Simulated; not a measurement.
Cl$_{2}$H$_{4}$OSi$_{2}$···H$_{2}$O···H$_{2}$O

Input file:

```
crystal:
  periodic: [false, false, false]
  atoms:
    - {symbol: Si, position_ang: [-1.106859, 0.033084, -1.284027]}
    - {symbol: Si, position_ang: [0.765687, -1.328055, -1.585848]}
    - {symbol: Cl, position_ang: [-2.263942, 0.049072, -2.965443]}
    - {symbol: Cl, position_ang: [-2.253852, -0.904543, 0.195723]}
    - {symbol: O, position_ang: [-0.811043, 1.556689, -0.878172]}
    - {symbol: H, position_ang: [0.673915, 1.141335, 1.729730]}
    - {symbol: O, position_ang: [0.889083, 1.875292, 1.117577]}
    - {symbol: H, position_ang: [-0.728976, -0.598722, 2.008432]}
    - {symbol: O, position_ang: [0.047195, -0.309626, 2.507861]}
    - {symbol: H, position_ang: [1.497031, -1.422806, -0.292742]}
    - {symbol: H, position_ang: [0.327997, -2.687201, -1.994889]}
    - {symbol: H, position_ang: [1.665662, -0.753394, -2.617560]}
    - {symbol: H, position_ang: [-0.167810, 1.743526, -0.145751]}
    - {symbol: H, position_ang: [0.849166, 2.685070, 1.630293]}
    - {symbol: H, position_ang: [0.616846, -1.079721, 2.574714]}
basis:
  gaussian: {orbitals: def2-TZVPP}
hamiltonian: {xc: pbe0, dispersion: d4}
output: {orbitals: {seedname: orbitals}}
```

Command:

```sh
dft run in.yaml --threads 4 --pin off --events-out ev --progress --plain --max-ram 66560MiB --backend cuda --devices 0, --max-vram 37GiB
```

The reactant side of a reaction path; geometry: PBE0-D4/def2-TZVP.

Method: RKS PBE0-D4/def2-TZVPP.

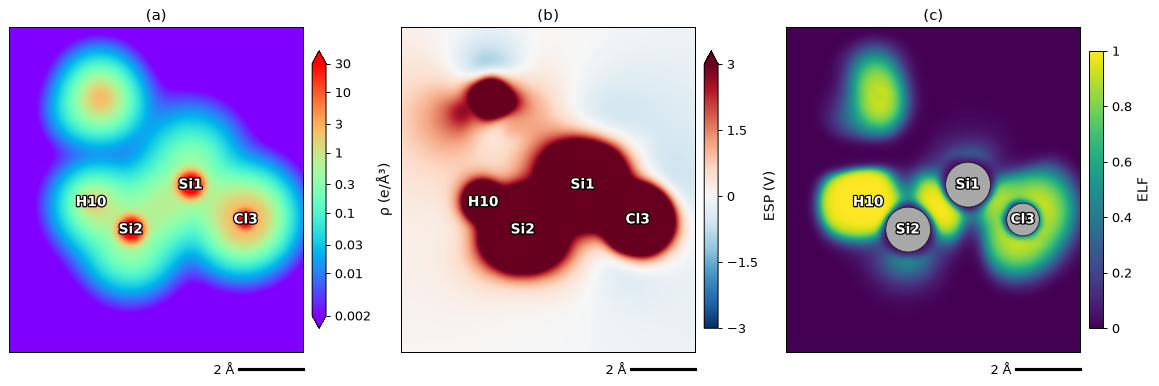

Figure 1. (a) total electron density; (b) electrostatic potential; (c) electron localisation function on the plane of atoms Si1, Si2 and H10. Grey discs cover the atomic cores in the ELF map.

### Read the bonding off the picture.

Atoms in the plane: Si, Cl and H. Si–Cl (2.04 Å): ρ is about 0.94 e/Å³ halfway; the ELF peaks at about 0.90 between the atoms: a polar covalent bond. Si–Si (2.33 Å): ρ at the midpoint is about 0.67 e/Å³; the ELF peaks at about 1 between the atoms, as expected for a shared electron pair. Si–H (1.49 Å): ρ at the midpoint is about 0.79 e/Å³; the ELF climbs to about 1 towards the hydrogen, as it does in any bond to H. The ELF also peaks beside Cl3, away from the bonds: lone-pair regions. Outside the dense part of the complex the potential is most negative (−0.9 V) near O9, which lies off the plane.

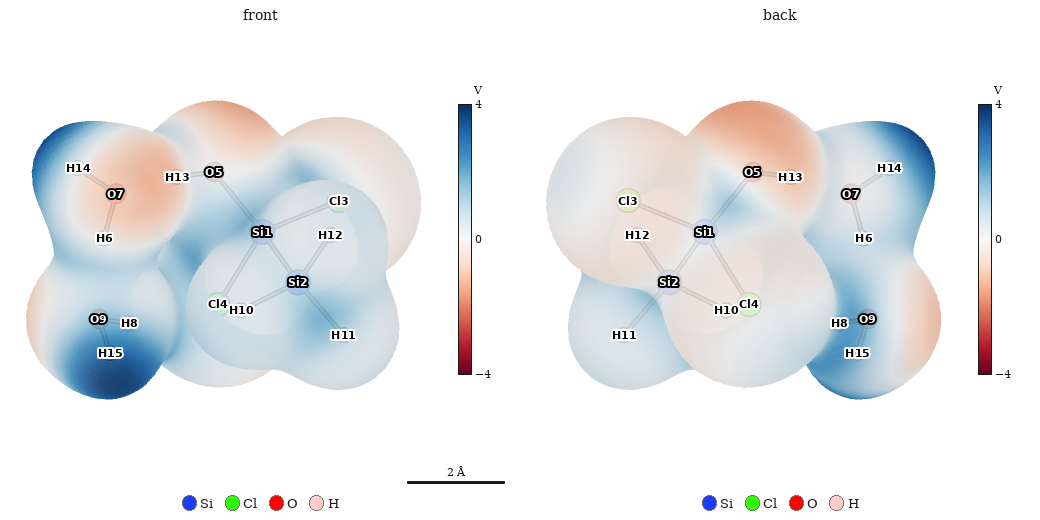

Figure 2. The electrostatic potential painted on the density surface at 0.004 e/bohr³, seen from the front and from behind; red is negative and blue positive.

### Describe the electrostatic potential map.

The most negative region (about −1.5 V) lies over O5, the most positive (about +3.7 V) over H14 and H15. Cl3 shows a σ-hole: about +0.3 V at the tip opposite its bond, against about −0.4 V on its flanks. Cl4 shows a σ-hole: about +0.6 V at the tip opposite its bond, against about +0.2 V on its flanks. O5 is a likely acceptor of a hydrogen bond.

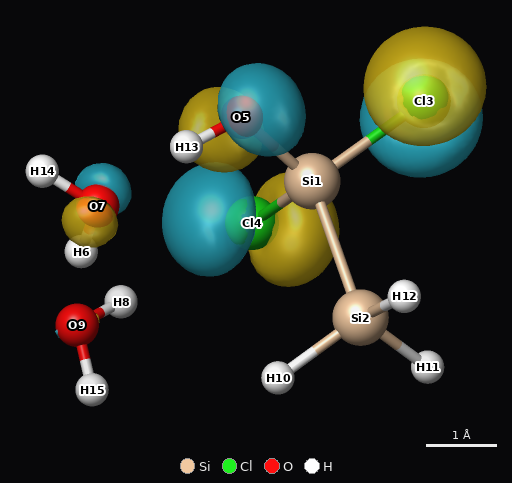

Figure 3. The HOMO−1 at ±0.15 Å⁻³ᐟ² (yellow and cyan are the two phases), seen at a tilt.

### Describe this orbital and give its energy.

Its weight (Hirshfeld) is mainly on Cl3 (about 35 %), Cl4 (about 30 %) and O5 (about 20 %); largely a combination of lone pairs on Cl3, Cl4 and O5. Its energy is −9.04 eV.

Time and hardware: the PBE0-D4/def2-TZVPP run behind this (15 atoms in its input) took 8 s (wall time) on one NVIDIA H100 GPU, with 4 threads of AMD EPYC 7R13. The host and GPU were shared with other jobs. The program was a development build.
